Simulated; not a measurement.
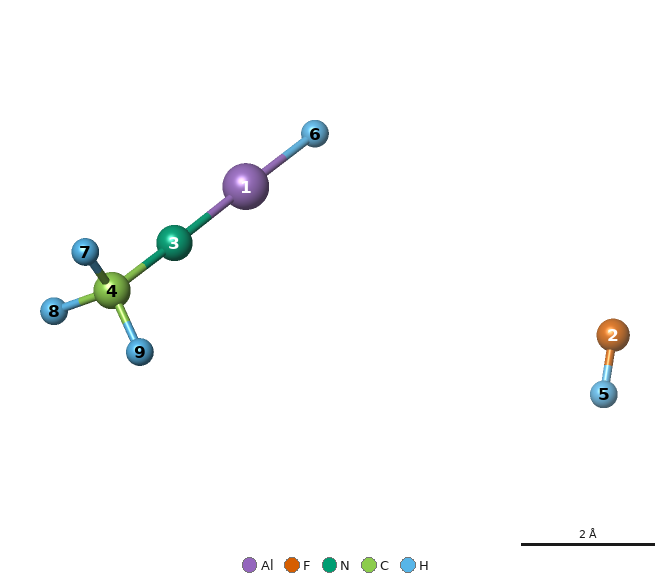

The picture comes from a calculation with the program.

Numbered structure. Geometry: start.

Estimate the angles N3–Al1–H6, Al1–N3–C4, N3–C4–H7, N3–C4–H8, N3–C4–H9.

```csv
angle,degrees
N3–Al1–H6,179.2
Al1–N3–C4,179.1
N3–C4–H7,112.7
N3–C4–H8,112.6
N3–C4–H9,112.6
```

Run time: the PBE0-D4/def2-SVP run behind this (9 atoms in its input) needed 27 s (wall time) on 4 threads of Arm Neoverse V1. The host was shared, and the program was a development build.
